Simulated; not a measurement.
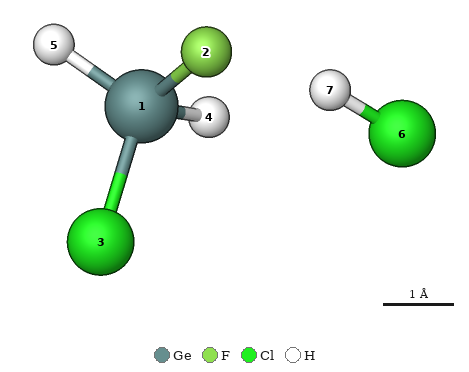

Fig. 1: The starting structure (ball-and-stick view, seen at a tilt; atoms are numbered from 1 in the order of the input). Sticks mark near contacts.

**Nudged elastic band, with input and output: GeH3Cl2F**

The run: nudged elastic band of GeH3Cl2F. Method and program: RKS PBE/def2-SVP.

It belongs to a series of runs on one base structure; here: band between the two ends. Figures and captions count atoms from 1; the log counts them from 0 in places.

**Input**
```yaml
crystal:
  periodic: [false, false, false]
  atoms:
    - { symbol: Ge, position_ang: [-0.041685, -0.236815, -0.194632] }
    - { symbol: F, position_ang: [0.267368, -0.148487, 1.554792] }
    - { symbol: Cl, position_ang: [1.844925, -0.712453, -1.124459] }
    - { symbol: H, position_ang: [-0.511027, 1.165171, -0.629045] }
    - { symbol: H, position_ang: [-1.010337, -1.426617, -0.363885] }
    - { symbol: Cl, position_ang: [1.192371, 2.801073, 1.745196] }
    - { symbol: H, position_ang: [0.876484, 1.551026, 1.979933] }
basis:
  gaussian: { orbitals: def2-SVP }
hamiltonian:
  xc: pbe
neb:
  order_check: false
  images: 7
  f_tol: 0.05
  max_iterations: 60
  final_atoms:
    - { symbol: Ge, position_ang: [0.5025473, 0.12453296, -0.24417755] }
    - { symbol: F, position_ang: [-0.90816565, 0.85605968, 2.13209193] }
    - { symbol: Cl, position_ang: [1.70241674, -0.35118097, -1.9906357] }
    - { symbol: H, position_ang: [-0.64049714, 1.04653894, -0.70100201] }
    - { symbol: H, position_ang: [0.1730735, -1.19744075, 0.46939162] }
    - { symbol: Cl, position_ang: [1.82438287, 1.29809944, 1.08617888] }
    - { symbol: H, position_ang: [-0.03565861, 1.2162887, 2.21605282] }
  initial_path:
    images:
      - { positions_ang: [[-0.041685, -0.236815, -0.194632], [0.267368, -0.148487, 1.554792], [1.844925, -0.712453, -1.124459], [-0.511027, 1.165171, -0.629045], [-1.010337, -1.426617, -0.363885], [1.192371, 2.801073, 1.745196], [0.876484, 1.551026, 1.979933]] }
      - { positions_ang: [[-0.03693607, -0.17762823, -0.14066866], [0.21065151, -0.10051108, 1.67853689], [1.8952527, -0.55062744, -1.03875948], [-0.56809824, 1.19142984, -0.59684726], [-0.95703148, -1.38449102, -0.38397765], [1.23632912, 2.59529366, 1.49156202], [0.83793145, 1.41943227, 1.95805412]] }
      - { positions_ang: [[-0.03218714, -0.11844147, -0.08670531], [0.15393502, -0.05253517, 1.80228179], [1.94558041, -0.38880188, -0.95305995], [-0.62516948, 1.21768868, -0.56464952], [-0.90372597, -1.34236504, -0.4040703], [1.28028725, 2.38951433, 1.23792805], [0.79937891, 1.28783855, 1.93617525]] }
      - { positions_ang: [[-0.0274382, -0.0592547, -0.03274197], [0.09721854, -0.00455925, 1.92602668], [1.99590811, -0.22697632, -0.86736043], [-0.68224072, 1.24394752, -0.53245178], [-0.85042045, -1.30023905, -0.42416295], [1.32424537, 2.18373499, 0.98429407], [0.76082636, 1.15624482, 1.91429637]] }
      - { positions_ang: [[-0.02268927, -6.794e-05, 0.02122137], [0.04050205, 0.04341667, 2.04977158], [2.04623581, -0.06515076, -0.7816609], [-0.73931197, 1.27020636, -0.50025404], [-0.79711493, -1.25811307, -0.44425561], [1.3682035, 1.97795565, 0.73066009], [0.72227381, 1.02465109, 1.8924175]] }
      - { positions_ang: [[0.10861987, 0.03108228, -0.04512836], [-0.19666488, 0.24657742, 2.07035167], [1.96028105, -0.13665831, -1.0839046], [-0.71460826, 1.2142895, -0.55044103], [-0.55456783, -1.24294499, -0.2158438], [1.48224834, 1.8079916, 0.81953979], [0.5327907, 1.0725605, 1.97332633]] }
      - { positions_ang: [[0.23992901, 0.06223251, -0.11147809], [-0.4338318, 0.44973817, 2.09093175], [1.87432628, -0.20816586, -1.3861483], [-0.68990455, 1.15837265, -0.60062802], [-0.31202072, -1.22777691, 0.01256801], [1.59629318, 1.63802754, 0.90841949], [0.3433076, 1.1204699, 2.05423516]] }
      - { positions_ang: [[0.37123816, 0.09338273, -0.17782782], [-0.67099873, 0.65289893, 2.11151184], [1.78837151, -0.27967342, -1.688392], [-0.66520085, 1.10245579, -0.65081501], [-0.06947361, -1.21260883, 0.24097981], [1.71033803, 1.46806349, 0.99729919], [0.15382449, 1.1683793, 2.13514399]] }
      - { positions_ang: [[0.5025473, 0.12453296, -0.24417755], [-0.90816565, 0.85605968, 2.13209193], [1.70241674, -0.35118097, -1.9906357], [-0.64049714, 1.04653894, -0.70100201], [0.1730735, -1.19744075, 0.46939162], [1.82438287, 1.29809944, 1.08617888], [-0.03565861, 1.2162887, 2.21605282]] }
```

Run on 2 threads of Arm Neoverse V2, 24 GiB of memory available, shared host.

Run as:
```bash
dft run input.yaml --threads 2 --pin off --max-ram 3072MiB --backend cpu --events-out ev --progress --plain --runs-dir out
```

**What the program printed**
```
Engine: dft, aarch64-unknown-linux-gnu
Functional definition: PBE
  parameter kappa = 0.804
  parameter beta = 0.06672455060314922
  exchange = pbe_x(kappa = kappa, mu = beta*pi^2/3)
  correlation = pbe_c(beta = beta)
1063 factors; their error is unknown
mean field evaluation 1: about -84290.5425 eV, gradient 3.8e1 eV
mean field evaluation 2: about -84281.4507 eV, gradient 8.6e1 eV
mean field evaluation 4: about -84292.6956 eV, gradient 3.5e0 eV
mean field evaluation 8: about -84292.6509 eV, gradient 8.1e-2 eV
mean field -84292.65091392 eV, -3097.6977854758 hartree, gradient 2.6e-5 eV, S^2 0.000000; 0 other end points of the search recorded, 0 dependent functions left out
the calculation of the forces begins
reference -84292.65094542 eV, -3097.6977866332 hartree; 39, 39 occupied and 58, 58 virtual orbitals, 1063 factors
1063 factors; their error is unknown
mean field evaluation 16: about -84290.6583 eV, gradient 3.8e1 eV
mean field -84292.73143163 eV, -3097.7007444470 hartree, gradient 4.0e-5 eV, S^2 0.000000; 0 other end points of the search recorded, 0 dependent functions left out
[... from here on the field's lines of each further geometry are left out, up to the last ...]
NEB iter   1: max|band force component| = 3.476e0 eV/Å  barrier→ = 2.2210 eV  barrier← = 2.3015 eV  Δτ_max = 0.2000 Å  (223 SCF iters)
NEB iter   2: max|band force component| = 1.417e0 eV/Å  barrier→ = 1.1501 eV  barrier← = 1.2306 eV  Δτ_max = 0.2000 Å  (208 SCF iters)
NEB iter   3: max|band force component| = 9.256e-1 eV/Å  barrier→ = 0.9028 eV  barrier← = 0.9833 eV  Δτ_max = 0.1970 Å  (195 SCF iters)
NEB iter   4: max|band force component| = 6.307e-1 eV/Å  barrier→ = 0.8322 eV  barrier← = 0.9128 eV  Δτ_max = 0.1222 Å  (192 SCF iters)
NEB iter   5: max|band force component| = 2.881e-1 eV/Å  barrier→ = 0.8164 eV  barrier← = 0.8969 eV  CI = image 4  Δτ_max = 0.1260 Å  (183 SCF iters)
NEB iter   6: max|band force component| = 1.602e-1 eV/Å  barrier→ = 0.8135 eV  barrier← = 0.8940 eV  CI = image 4  Δτ_max = 0.0378 Å  (178 SCF iters)
NEB iter   7: max|band force component| = 1.631e-1 eV/Å  barrier→ = 0.8103 eV  barrier← = 0.8908 eV  CI = image 4  Δτ_max = 0.0186 Å  (177 SCF iters)
NEB iter   8: max|band force component| = 5.213e-2 eV/Å  barrier→ = 0.8090 eV  barrier← = 0.8896 eV  CI = image 4  Δτ_max = 0.0339 Å  (176 SCF iters)
the calculation of the forces begins
reference -84292.70312644 eV, -3097.6997042503 hartree; 39, 39 occupied and 58, 58 virtual orbitals, 1063 factors
1063 factors; their error is unknown
mean field -84291.84215499 eV, -3097.6680641333 hartree, gradient 2.1e-5 eV, S^2 0.000000; 1 other end points of the search recorded, 0 dependent functions left out
the calculation of the forces begins
reference -84291.84218483 eV, -3097.6680652297 hartree; 39, 39 occupied and 58, 58 virtual orbitals, 1063 factors
NEB iter   9: max|band force component| = 4.964e-2 eV/Å  barrier→ = 0.8088 eV  barrier← = 0.8893 eV  CI = image 4  Δτ_max = 0.0000 Å  (351 SCF iters)
```

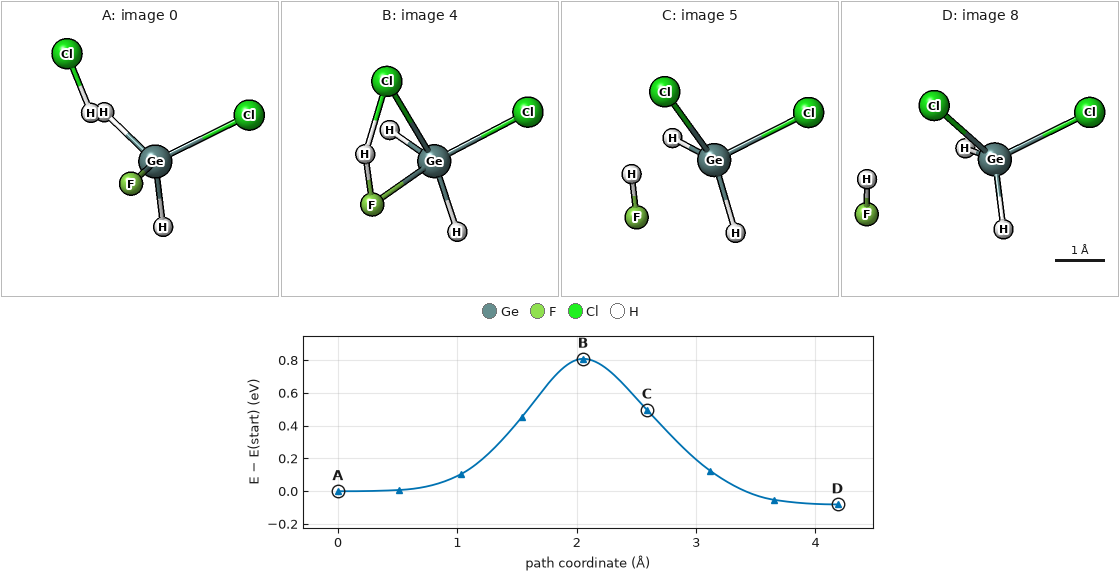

Fig. 2: Images of the last band (counted from 0; ball-and-stick, seen at a tilt) above the energy along the path; the line is a cubic interpolation that uses the forces. The highest image is number 4, 0.809 eV above the start and 0.889 eV above the end (the climbing image); the end lies 0.081 eV below the start. The path is 4.18 Å long. The band converged in 9 iterations.

```
Total energy: -84291.84218483 eV, -3097.6680652297 hartree
Atom 0 at     0.136159     0.136542    -0.088917 Å, force     0.000672    -0.007490    -0.008893 eV/Å
Atom 1 at    -0.193309     0.149206     1.907960 Å, force    -0.008155    -0.002207     0.007701 eV/Å
Atom 2 at     1.883888    -0.234981    -1.335573 Å, force    -0.000253    -0.000903    -0.003354 eV/Å
Atom 3 at    -0.785619     1.239243    -0.640849 Å, force    -0.002962     0.001973     0.001220 eV/Å
Atom 4 at    -0.463213    -1.289647    -0.019439 Å, force     0.004406     0.001987     0.000553 eV/Å
Atom 5 at     1.501077     1.955529     1.168630 Å, force     0.006546     0.003435     0.002514 eV/Å
Atom 6 at     0.539117     1.037005     1.976088 Å, force    -0.000253     0.003205     0.000259 eV/Å
Dipole moment:    -0.375086    -0.108952    -0.031469 e Å
this run last wrote the band of iteration 9 to [file]
```

**The last band as extended XYZ (Å, eV, eV/Å)**
```
7
Properties=species:S:1:pos:R:3:forces:R:3 image=0 energy=-84292.65091
Ge   -0.0417   -0.2368   -0.1946    0.0180  -0.0116  -0.0166
F     0.2674   -0.1485    1.5548   -0.0028   0.0033  -0.0030
Cl    1.8449   -0.7125   -1.1245   -0.0217   0.0063   0.0101
H    -0.5110    1.1652   -0.6290    0.0007  -0.0154   0.0069
H    -1.0103   -1.4266   -0.3639    0.0076   0.0202   0.0039
Cl    1.1924    2.8011    1.7452   -0.0065  -0.0232   0.0042
H     0.8765    1.5510    1.9799    0.0047   0.0204  -0.0055
7
Properties=species:S:1:pos:R:3:forces:R:3 image=1 energy=-84292.64334
Ge   -0.0931   -0.2152   -0.1765   -0.0019  -0.0077  -0.0045
F     0.0769   -0.0962    1.5910    0.0138  -0.0060  -0.0052
Cl    1.8848   -0.4836   -0.9854   -0.0029  -0.0149  -0.0017
H    -0.6937    1.1213   -0.6518    0.0044  -0.0032  -0.0001
H    -0.9096   -1.5052   -0.3942   -0.0137  -0.0002  -0.0079
Cl    1.4364    2.6661    1.6349   -0.0074   0.0269   0.0168
H     0.9164    1.5057    1.9499    0.0077   0.0051   0.0025
7
Properties=species:S:1:pos:R:3:forces:R:3 image=2 energy=-84292.54782
Ge   -0.0796   -0.1260   -0.1303   -0.0784  -0.1007  -0.0421
F    -0.0703   -0.0193    1.6596    0.0923  -0.0736  -0.0667
Cl    1.8917   -0.3065   -0.9872   -0.0113  -0.0272   0.1221
H    -0.7588    1.1588   -0.6402   -0.0139  -0.0372   0.0165
H    -0.7617   -1.4913   -0.2953   -0.1404  -0.0681  -0.1366
Cl    1.5625    2.3815    1.4375    0.0335   0.2084   0.1111
H     0.8343    1.3956    1.9237    0.1183   0.0984  -0.0043
7
Properties=species:S:1:pos:R:3:forces:R:3 image=3 energy=-84292.19795
Ge    0.0109   -0.0015   -0.0858   -0.2377  -0.2413   0.0058
F    -0.1677    0.0640    1.7523    0.0865  -0.1969  -0.2748
Cl    1.8832   -0.2592   -1.1599   -0.0373   0.0207   0.2569
H    -0.7575    1.2126   -0.6386    0.0146  -0.0291   0.0543
H    -0.5968   -1.4044   -0.1328   -0.2271  -0.1993  -0.2278
Cl    1.5380    2.1262    1.3010    0.0748   0.3048   0.2502
H     0.7080    1.2553    1.9316    0.3263   0.3412  -0.0646
7
Properties=species:S:1:pos:R:3:forces:R:3 image=4 energy=-84291.84216
Ge    0.1362    0.1365   -0.0889    0.0007  -0.0075  -0.0089
F    -0.1933    0.1492    1.9080   -0.0082  -0.0022   0.0077
Cl    1.8839   -0.2350   -1.3356   -0.0003  -0.0009  -0.0034
H    -0.7856    1.2392   -0.6408   -0.0030   0.0020   0.0012
H    -0.4632   -1.2896   -0.0194    0.0044   0.0020   0.0006
Cl    1.5011    1.9555    1.1686    0.0065   0.0034   0.0025
H     0.5391    1.0370    1.9761   -0.0003   0.0032   0.0003
7
Properties=species:S:1:pos:R:3:forces:R:3 image=5 energy=-84292.15292
Ge    0.2622    0.2244   -0.1602    0.1765   0.1284  -0.1180
F    -0.3365    0.2599    2.1009   -0.1873   0.0971   0.2976
Cl    1.8956   -0.3022   -1.4953   -0.0039  -0.0088  -0.2931
H    -0.7610    1.2198   -0.7449    0.0030  -0.0160  -0.1018
H    -0.3315   -1.1843    0.1315    0.2305   0.1802   0.1789
Cl    1.5312    1.8122    1.0136    0.0322  -0.2224  -0.1980
H     0.3581    0.9632    2.1222   -0.2509  -0.1584   0.2345
7
Properties=species:S:1:pos:R:3:forces:R:3 image=6 energy=-84292.52639
Ge    0.3600    0.2474   -0.2596    0.0735  -0.0123  -0.1216
F    -0.5403    0.3904    2.2670   -0.1955   0.0803   0.1839
Cl    1.8611   -0.3704   -1.6981   -0.0428   0.0132  -0.2567
H    -0.7070    1.1837   -0.8637    0.0295  -0.0227  -0.0857
H    -0.1732   -1.0821    0.3124    0.2038   0.1261   0.1555
Cl    1.5976    1.6537    0.9700    0.0530  -0.1368  -0.0089
H     0.2200    0.9703    2.2400   -0.1216  -0.0478   0.1335
7
Properties=species:S:1:pos:R:3:forces:R:3 image=7 energy=-84292.70310
Ge    0.4525    0.2078   -0.2990    0.0074  -0.0130  -0.0054
F    -0.7752    0.6135    2.2925   -0.0510   0.0378   0.0122
Cl    1.7743   -0.4040   -1.9056   -0.0216   0.0121  -0.0701
H    -0.6443    1.1276   -0.8701    0.0081  -0.0129   0.0051
H     0.0202   -1.0626    0.4498    0.0647   0.0129   0.0259
Cl    1.7168    1.4732    1.0052    0.0324  -0.0405   0.0131
H     0.0737    1.0374    2.2950   -0.0400   0.0036   0.0192
7
Properties=species:S:1:pos:R:3:forces:R:3 image=8 energy=-84292.73143
Ge    0.5025    0.1245   -0.2442    0.0030   0.0007  -0.0032
F    -0.9082    0.8561    2.1321   -0.0152  -0.0053   0.0004
Cl    1.7024   -0.3512   -1.9906   -0.0001  -0.0003   0.0002
H    -0.6405    1.0465   -0.7010   -0.0002  -0.0005   0.0012
H     0.1731   -1.1974    0.4694   -0.0005   0.0011   0.0009
Cl    1.8244    1.2981    1.0862    0.0015  -0.0008  -0.0022
H    -0.0357    1.2163    2.2161    0.0113   0.0052   0.0027
```

**Key numbers**

```csv
quantity,value
outcome,converged
"highest image above the start",0.809 eV
"highest image above the end",0.889 eV
wall time,97 s (CPU time 3.1 min)
peak memory,0.14 GiB
```

**Notes**

Whether the highest image is a saddle point, and of what order, was not checked.
